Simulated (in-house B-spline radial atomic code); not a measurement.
System: Pu¹²⁺ (Z = 94, 82 electrons), configuration [Xe] 4f14 5d10 6s2 6p2 (high spin). Level of theory: non-relativistic revTPSS, spin-polarised, spherical fractional occupations, point nucleus, basis-set limit. Computed with an in-house B-spline radial code.

Wanted: the electron density ρ(r) on a logarithmic scale.

The density falls from 580000 electrons/bohr³ at the inner end (r = 0.00021 bohr) to 0.001 at r = 2.67 bohr, a common measure of the size of an atom or ion. At the nucleus d ln ρ/dr is −190 per bohr, near the cusp value −2Z = −188. The steps in the slope mark the shells; the radial density has its minima at 0.020, 0.082 and 0.21 bohr.

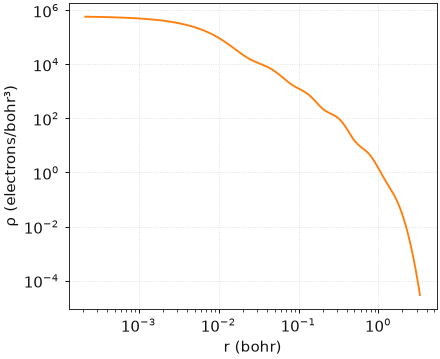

The calculation behind this took 0.36 s of wall time on one thread (processor not recorded).
